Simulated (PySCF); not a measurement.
**C$_{7}$H$_{9}$N (SMILES C[C@H]1CCC=C1C#N): density, localisation and related maps**

```yaml
atoms:
  - { symbol: C, position_ang: [1.8338, -0.0235, 0.1101] }
  - { symbol: C, position_ang: [0.5167, 0.1974, -0.6347] }
  - { symbol: C, position_ang: [-0.2833, -1.1045, -0.8354] }
  - { symbol: C, position_ang: [-1.3460, -1.1196, 0.2762] }
  - { symbol: C, position_ang: [-1.4221, 0.3062, 0.7127] }
  - { symbol: C, position_ang: [-0.4225, 1.0318, 0.2091] }
  - { symbol: C, position_ang: [-0.1798, 2.3947, 0.4364] }
  - { symbol: N, position_ang: [0.0410, 3.5083, 0.6064] }
  - { symbol: H, position_ang: [1.6551, -0.5338, 1.0544] }
  - { symbol: H, position_ang: [2.3150, 0.9296, 0.3199] }
  - { symbol: H, position_ang: [2.5105, -0.6269, -0.4906] }
  - { symbol: H, position_ang: [0.7305, 0.6897, -1.5882] }
  - { symbol: H, position_ang: [-0.7730, -1.0883, -1.8095] }
  - { symbol: H, position_ang: [0.3634, -1.9792, -0.7974] }
  - { symbol: H, position_ang: [-2.3107, -1.4917, -0.0717] }
  - { symbol: H, position_ang: [-1.0425, -1.7457, 1.1206] }
  - { symbol: H, position_ang: [-2.1930, 0.6675, 1.3718] }
```

Geometry: GFN2-xTB.

Level of theory: PBE0/def2-SVPD, SCF density, gas phase in PySCF 2.14.0.

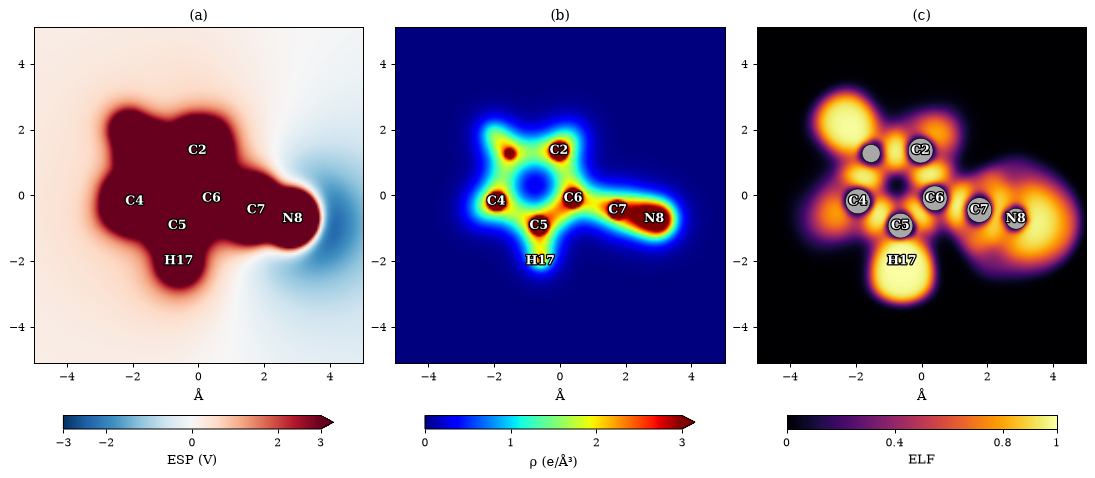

Figure 1. (a) electrostatic potential; (b) electron density; (c) ELF on the plane of atoms C5, C6 and C7. Grey discs cover the atomic cores in the ELF map.

> What do the fields say about this system?

The section cuts through C, N and H sites. C–N (1.15 Å): the density is about 3.6 e/Å³ at the midpoint; the ELF peaks at about 0.85 between the atoms: a short, multiple covalent bond. C–C (1.33 Å): ρ at the midpoint is about 2.3 e/Å³; the ELF peaks at about 0.90 between the atoms (a short, multiple covalent bond). C–H (1.08 Å): the density is about 2 e/Å³ at the midpoint; the ELF climbs to about 1 towards the hydrogen, as it does in any bond to H: a covalent bond by its length. C–C (1.40 Å): the density is about 2 e/Å³ at the midpoint; the ELF peaks at about 0.95 between the atoms (localised, covalent bonding). C–C (1.49 Å): the density is about 1.7 e/Å³ at the midpoint; the ELF peaks at about 0.95 between the atoms; a shared electron pair. The ELF also peaks beside N8, away from the bonds: lone-pair regions. In this plane, outside the dense part of the molecule, the potential is most negative (−2.3 V) near N8.

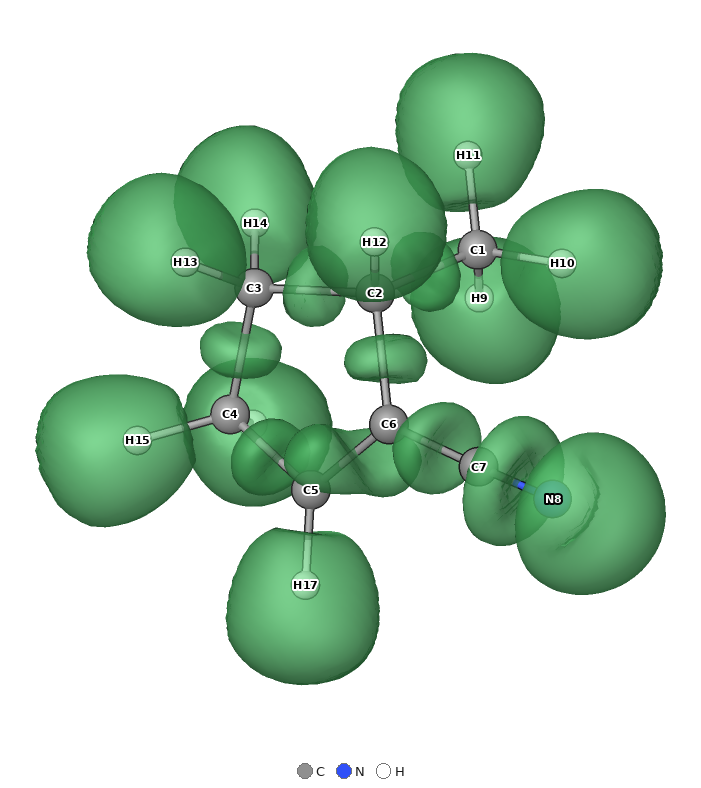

Figure 2. Isosurface of the ELF at 0.8 (green), seen at a tilt. Only the valence region is drawn (cores and ρ < 0.01 e/Å³ removed).

> Describe the localisation domains.

The surface consists of seven regions between bonded C–C atoms (shared pairs), one region between bonded C–N atoms (shared pairs), nine regions around hydrogen nuclei and one lobe on N, pointing away from the bonds (lone pairs).

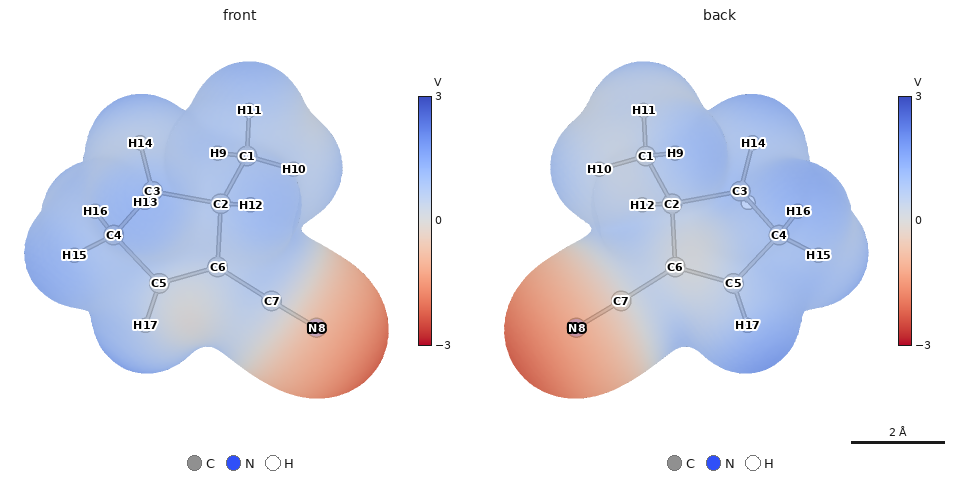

Figure 3. The molecular electrostatic potential painted on the density surface at 0.004 e/bohr³, seen from the front and from behind; red is negative and blue positive.

> Which sites attract a positive test charge, and which a negative one?

A positive charge is drawn to the negative regions and a negative charge to the positive ones. The most negative region (about −2.1 V) lies over N8, the most positive (about +1.6 V) over H17. N8 is a likely acceptor of a hydrogen bond.

> What dipole moment does the calculation give?

Its dipole moment is 4.67 D.

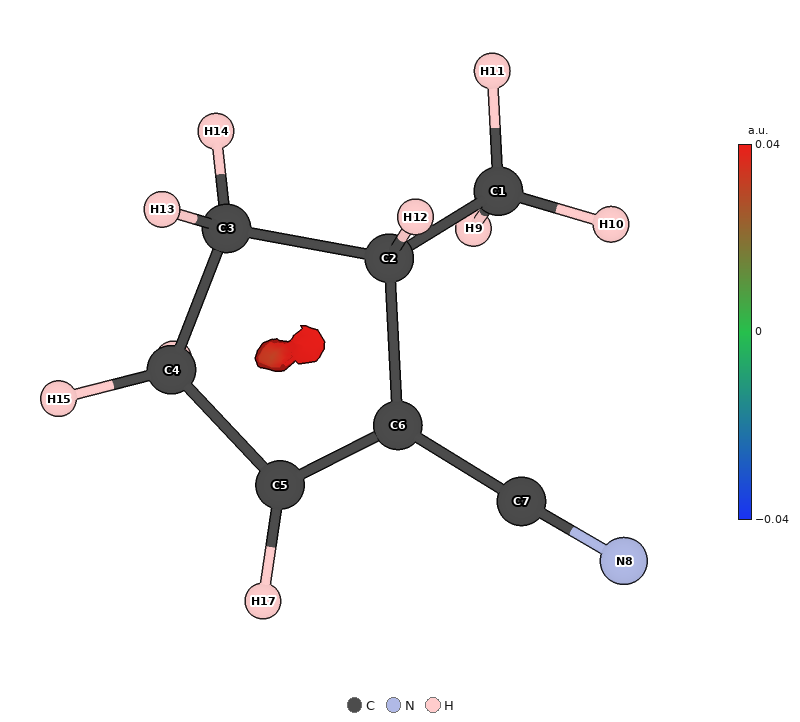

Figure 4. Non-covalent interaction (NCI) plot: the surface where the reduced density gradient is 0.5, for densities under 0.05 a.u., coloured by sign(λ₂)ρ; seen at a tilt.

> What holds or crowds the atoms apart from the covalent bonds?

Inside the ring or cage of C2, C3, C4, C5 and C6: steric crowding (red).

The TDDFT PBE0/def2-SVPD run behind this (17 atoms in its input) took 81 s of wall time on one thread of Arm Neoverse N1, with a peak memory of 0.95 GiB. The host was shared, so the time is rough.
